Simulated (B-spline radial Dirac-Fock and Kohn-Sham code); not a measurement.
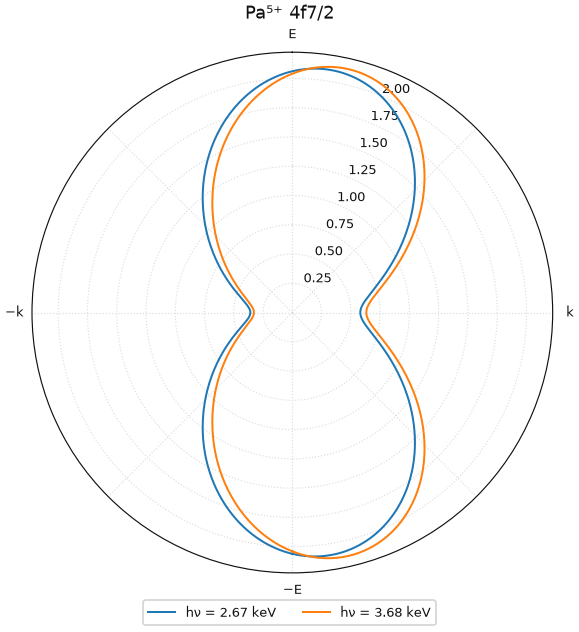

Angular distribution of photoelectrons from N7 (4f7/2) in the plane of the polarisation E (up) and the photon direction k (right), relative to an isotropic one. The figure is for Pa⁵⁺. Level of theory: a Dirac–Hartree–Slater potential; 1 + βP₂(cos θ) + (δ + γ cos²θ) sin θ cos φ with E1 and E1–E2 terms; calculated with a B-spline radial atomic code.

**Is the pattern at 3.68 keV symmetric between forward and backward?**

No: 45° forward of E it is 1.7 times the value 45° backward, from the non-dipole terms.

**What are β, γ and δ at 3.68 keV?**

β = 1.040, γ = 0.647, δ = 0.152.
